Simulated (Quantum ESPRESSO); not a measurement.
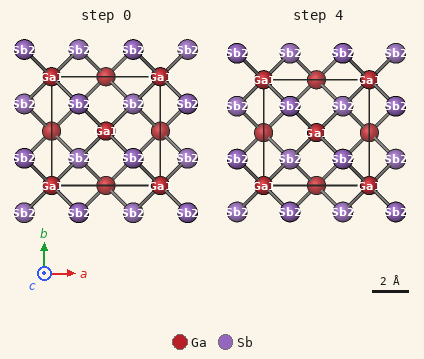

The structure of crystalline GaSb (a generated structure, set up in F-43m) before (left) and after (right) a relaxation, at one scale.

The picture is a ball-and-stick view of the conventional cell (4 times the calculation's cell), seen along the c axis. Lengths and directions refer to the drawn axes.

The run lets cell and atoms move.

The calculation used Quantum ESPRESSO, Kohn-Sham DFT of a periodic cell, PBEsol, PseudoDojo 0.4.1 SR PBEsol standard.

The input:
```
&CONTROL
  calculation = 'vc-relax'
  prefix = 'pwscf'
  outdir = './tmp'
  pseudo_dir = './pseudo'
  tprnfor = .true.
  tstress = .true.
  disk_io = 'low'
  nstep = 40
  forc_conv_thr = 0.0004
  etot_conv_thr = 1d-05
/
&SYSTEM
  ibrav = 0
  nat = 2
  ntyp = 2
  ecutwfc = 80
  nbnd = 21
  occupations = 'smearing'
  smearing = 'gaussian'
  degauss = 0.00367493
/
&ELECTRONS
  conv_thr = 4d-10
  electron_maxstep = 120
  mixing_beta = 0.5
/
&IONS
  ion_dynamics = 'bfgs'
/
&CELL
  cell_dynamics = 'bfgs'
  press = 60
  press_conv_thr = 0.3
/
ATOMIC_SPECIES
Ga    69.7230 Ga.upf
Sb   121.7600 Sb.upf
CELL_PARAMETERS angstrom
   0.0000000000    3.0480000000    3.0480000000
   3.0480000000    0.0000000000    3.0480000000
   3.0480000000    3.0480000000    0.0000000000
ATOMIC_POSITIONS crystal
Ga     0.0000000000    0.0000000000    0.0000000000
Sb     0.2500000000    0.2500000000    0.2500000000
K_POINTS automatic
10 10 10 0 0 0
```

Run as
```bash
OMP_NUM_THREADS=1 pw.x -in pw.in > pw.out
```

> Describe what moved and what it gained.

After 4 geometry steps the energy has risen by 85.4 meV per cell of the calculation. With the target pressure of 6 GPa, the enthalpy E + pV changes by −86.7 meV per cell of the calculation. All forces vanish by symmetry, so only the cell relaxes. The pressure goes from 0.38 to 6.00 GPa. The atoms keep their places relative to the cell (all moves are under 0.005 Å). The drawn cell changes as follows: a = b = c 6.096 → 5.926 Å (−2.8 %); the volume changes by −8.1 %. Among the contacts that change: Ga1–Sb2 2.640 → 2.566 Å. The space group stays F-43m (No. 216).

Cost: the PBEsol cell relaxation behind this (2 atoms in its input) needed 4.6 min of wall time on one thread of Intel Xeon Platinum 8375C (Ice Lake). The host was shared with other jobs, which can slow a run. The version of Quantum ESPRESSO was 7.5.
